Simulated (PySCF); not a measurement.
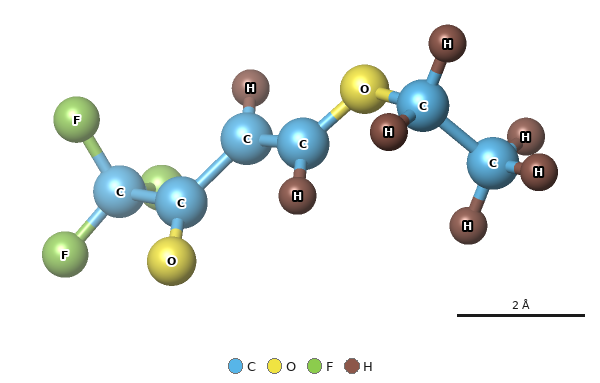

Figure 1. The structure as given in the input (ball-and-stick view, seen at a tilt).

Spin–spin coupling calculation of C6H7F3O2

- system: C6H7F3O2
- method: B3LYP/pcJ-1 indirect spin-spin coupling, non-relativistic, gas phase (PySCF 2.14.0)

The geometry comes from this level: PBE0-D3(BJ)/def2-SVP.

What the program printed
```
coarse grid: 16288 points
cycle   1  E = -682.4005442688  dE =  1.813e+00  |g| = 1.335e+00  |ddm| = 3.726e+00
cycle   2  E = -681.4187233129  dE =  9.818e-01  |g| = 2.688e+00  |ddm| = 2.999e+00
cycle   3  E = -682.6759180212  dE = -1.257e+00  |g| = 4.179e-01  |ddm| = 2.434e+00
cycle   4  E = -682.7047580885  dE = -2.884e-02  |g| = 1.755e-01  |ddm| = 4.376e-01
cycle   5  E = -682.7096391966  dE = -4.881e-03  |g| = 4.104e-02  |ddm| = 1.394e-01
cycle   6  E = -682.7099246523  dE = -2.855e-04  |g| = 1.943e-02  |ddm| = 4.104e-02
cycle   7  E = -682.7100011253  dE = -7.647e-05  |g| = 4.832e-03  |ddm| = 1.575e-02
cycle   8  E = -682.7100056865  dE = -4.561e-06  |g| = 1.243e-03  |ddm| = 3.930e-03
final grid: 162080 points
cycle   9  E = -682.8222966313  dE = -2.822e-04  |g| = 9.712e-03  |ddm| = 2.482e-02
cycle  10  E = -682.8222668772  dE =  2.975e-05  |g| = 1.574e-02  |ddm| = 1.635e-02
cycle  11  E = -682.8223106488  dE = -4.377e-05  |g| = 3.386e-03  |ddm| = 1.269e-02
cycle  12  E = -682.8223125996  dE = -1.951e-06  |g| = 9.405e-04  |ddm| = 3.111e-03
cycle  13  E = -682.8223127379  dE = -1.384e-07  |g| = 2.797e-04  |ddm| = 6.530e-04
cycle  14  E = -682.8223127522  dE = -1.425e-08  |g| = 4.624e-05  |ddm| = 2.035e-04
cycle  15  E = -682.8223127525  dE = -2.733e-10  |g| = 2.655e-05  |ddm| = 5.170e-05
```

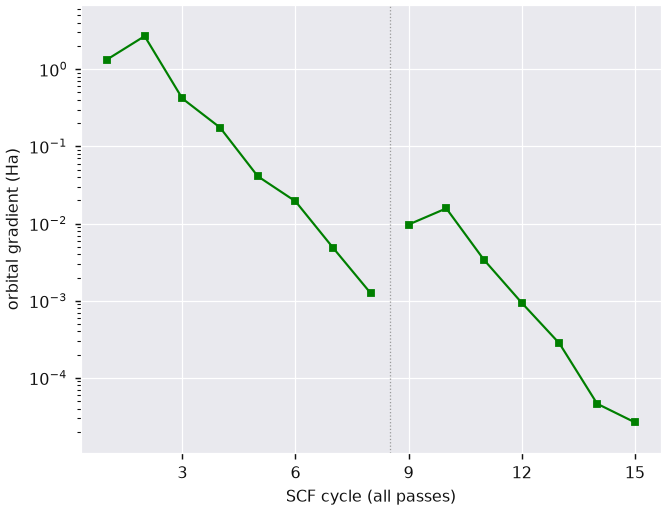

Figure 2. Convergence of the self-consistent field: orbital gradient against the SCF cycle. The dotted line marks the change from a coarse to the final integration grid. The first 8 cycles use a coarse grid, the final grid takes over at cycle 9, and the field converges after 15 cycles in all.

```
converged SCF energy = -682.8223127525

Indirect spin-spin couplings (Hz)
  i      j    bonds     total        FC       PSO       DSO        SD
  0 C   11 H    1    131.535   129.731     1.209     0.595         -
  0 C   12 H    1    137.000   135.305     1.064     0.631         -
  0 C   13 H    1    134.904   133.137     1.115     0.652         -
  0 C   14 H    2     -0.695    -0.586     0.098    -0.206         -
  0 C   15 H    2     -1.792    -1.684     0.122    -0.230         -
  0 C   16 H    4      0.150     0.156    -0.073     0.068         -
  1 C   11 H    2      1.978     1.947     0.154    -0.124         -
  1 C   12 H    2     -6.264    -6.151     0.026    -0.139         -
  1 C   13 H    2     -6.055    -5.925    -0.000    -0.130         -
  1 C   14 H    1    146.064   145.166    -0.070     0.968         -
  1 C   15 H    1    154.543   153.725    -0.098     0.916         -
  1 C   16 H    3      7.970     7.995    -0.203     0.178         -
  1 C   17 H    4     -0.218    -0.213     0.277    -0.282         -
  2 O    8 F    5     -0.429    -0.626    -0.048     0.040     0.205
  2 O    9 F    5     -0.289    -0.559     0.105     0.106     0.059
  2 O   10 F    5     -0.187    -0.416    -0.030     0.037     0.222
  2 O   11 H    3     -9.719    -9.853    -0.107     0.240         -
  2 O   12 H    3     -1.483    -1.404    -0.036    -0.043         -
  2 O   13 H    3     -1.832    -1.773    -0.071     0.011         -
  2 O   14 H    2     -1.097    -0.696    -0.499     0.099         -
  2 O   15 H    2    -12.923   -12.558    -0.381     0.016         -
  2 O   16 H    2     -0.555    -1.251     0.512     0.185         -
  2 O   17 H    3     -2.261    -2.651     0.464    -0.074         -
  3 C    8 F    4     -0.410    -0.230     0.092    -0.100    -0.173
  3 C    9 F    4      2.930     3.323    -0.105    -0.211    -0.077
  3 C   10 F    4     -0.443    -0.229     0.126    -0.098    -0.242
  3 C   11 H    4     -0.206    -0.172     0.258    -0.291         -
  3 C   12 H    4     -0.174    -0.162     0.145    -0.157         -
  3 C   14 H    3      6.397     6.569    -0.330     0.158         -
  3 C   15 H    3      9.860     9.995     0.419    -0.553         -
  3 C   16 H    1    182.206   181.612    -0.624     1.218         -
  3 C   17 H    2     -3.671    -2.246    -1.214    -0.212         -
  4 C    8 F    3     -3.314    -3.356    -0.012     0.158    -0.105
  4 C    9 F    3      5.054     3.418     1.312    -0.286     0.609
  4 C   10 F    3     -3.647    -3.605    -0.148     0.195    -0.089
  4 C   11 H    5      0.216     0.219     0.232    -0.235         -
  4 C   14 H    4     -0.188    -0.176     0.201    -0.213         -
  4 C   15 H    4      0.499     0.515     0.285    -0.301         -
  4 C   16 H    2      6.804     8.100    -1.106    -0.190         -
  4 C   17 H    1    171.861   170.329     0.396     1.136         -
  5 C    8 F    2     41.287    41.484    -1.128     0.273     0.658
  5 C    9 F    2     34.622    31.651     0.767     0.173     2.031
  5 C   10 F    2     41.696    41.226    -0.747     0.270     0.947
  5 C   16 H    3      3.799     4.118    -0.595     0.276         -
  5 C   17 H    2      4.661     5.310    -0.714     0.065         -
  6 O    8 F    3      1.718    -0.321    -1.200     0.154     3.085
  6 O    9 F    3     -4.251    -1.785    -0.857    -0.056    -1.552
  6 O   10 F    3     -0.400    -0.005    -2.488     0.174     1.918
  6 O   16 H    4      0.356     0.502     0.087    -0.233         -
  6 O   17 H    3     -0.998    -1.999     0.699     0.302         -
  7 C    8 F    1   -356.514  -333.873   -33.674     1.473     9.560
  7 C    9 F    1   -354.060  -319.918   -42.679     1.477     7.060
  7 C   10 F    1   -355.694  -332.938   -33.746     1.475     9.515
  7 C   16 H    4     -0.281    -0.304     0.101    -0.078         -
  7 C   17 H    3     -0.201    -0.285    -0.334     0.419         -
  8 F    9 F    2     49.972    34.560   -32.231    -0.371    48.015
  8 F   10 F    2    102.600    44.435    -1.479    -0.298    59.941
  8 F   16 H    5     -0.218    -0.151     0.809    -0.690    -0.185
  8 F   17 H    4      1.488     1.229    -0.688     0.970    -0.022
  9 F   10 F    2     43.561    32.199   -35.253    -0.364    46.980
  9 F   17 H    4     -0.842    -0.564     1.076    -1.357     0.003
 10 F   14 H    7      0.169     0.161     0.470    -0.484     0.021
 10 F   17 H    4      2.501     2.407    -1.144     1.249    -0.012
 11 H   12 H    2    -15.143   -15.217     2.678    -2.604         -
 11 H   13 H    2    -15.130   -15.214     2.593    -2.510         -
 11 H   14 H    3      1.746     1.829     0.398    -0.480         -
 11 H   15 H    3      2.481     2.568     0.440    -0.527         -
 11 H   16 H    5     -0.157    -0.114     0.549    -0.591         -
 12 H   13 H    2    -13.040   -13.133     2.513    -2.420         -
 12 H   14 H    3     16.167    16.295     2.689    -2.816         -
 12 H   15 H    3      5.150     5.250     0.436    -0.536         -
 13 H   14 H    3      5.876     5.965     0.313    -0.402         -
 13 H   15 H    3     16.469    16.600     2.713    -2.845         -
 14 H   15 H    2    -13.175   -13.199     2.042    -2.018         -
 14 H   16 H    4     -0.269    -0.412    -2.172     2.314         -
 15 H   16 H    4     -0.526    -0.422     1.569    -1.673         -
 15 H   17 H    5     -0.184    -0.126     0.711    -0.768         -
 16 H   17 H    3     12.834    13.187     2.363    -2.716         -
```

This output came from the following input.

Input file
```
{"job": {"kind": "j", "xc": "B3LYP", "basis": "pcJ-1"}, "charge": 0, "multiplicity": 1}
C     -4.197760    -0.340603    -1.742185
C     -3.825099    -0.935561    -0.404650
O     -2.443446    -1.277402    -0.350822
C     -1.593751    -0.329483    -0.010784
C     -0.253804    -0.497245    -0.005247
C      0.575093     0.624983     0.406320
O      0.182865     1.717834     0.749032
C      2.093668     0.346035     0.391531
F      2.394466    -0.611242     1.275495
F      2.788364     1.427284     0.689572
F      2.476303    -0.085383    -0.814981
H     -5.278202    -0.136604    -1.778196
H     -3.948021    -1.033380    -2.558808
H     -3.666482     0.607129    -1.918547
H     -4.062003    -0.245645     0.423824
H     -4.364487    -1.875439    -0.221742
H     -2.010686     0.642084     0.292695
H      0.196061    -1.445062    -0.304627
```

The first line tells a small driver script what to run in PySCF; the rest is the geometry in Å.

Key numbers

| quantity | value |
| --- | --- |
| outcome | converged |
| total energy | −682.822313 hartree |
| HOMO | −7.21 eV |
| LUMO | −2.08 eV |
| dipole moment | 5.62 D |
| hardware | 8 threads of Intel Xeon (Sapphire Rapids), 64 GiB of memory available, shared host |
| wall time | 2.3 min (CPU time 3.7 min) |
| peak memory | 2.4 GiB |
